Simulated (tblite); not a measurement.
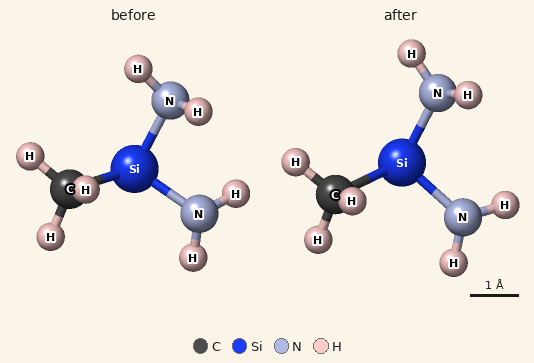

The structure of CH7N2Si (multiplicity 2) before (left) and after (right) a relaxation, at one scale.

The picture is a ball-and-stick view, seen at a tilt.

The calculation used tblite 0.8.0, GFN2-xTB geometry optimisation, gas phase. 

Summarise the run.

Answer. The largest move after the best rigid fit is that of an H atom, 0.40 Å. By element the largest moves are H 0.40 Å, N 0.18 Å, Si 0.15 Å, C 0.12 Å. Some distances before and after: C–Si 1.839 → 1.910 Å, N–Si 1.690 → 1.739 Å, C–H 1.107 → 1.085 Å, H–N 1.020 → 1.007 Å. Among the angles between lasting bonds that change: Si–N–H 106.0° → 117.7°, Si–N–H 107.9° → 117.4°, N–Si–N 94.0° → 102.7°. After 64 geometry steps the energy has fallen by 44.8 kJ/mol. Cost: 0.24 s on 1 thread of Arm Neoverse V1, with other jobs on the host.
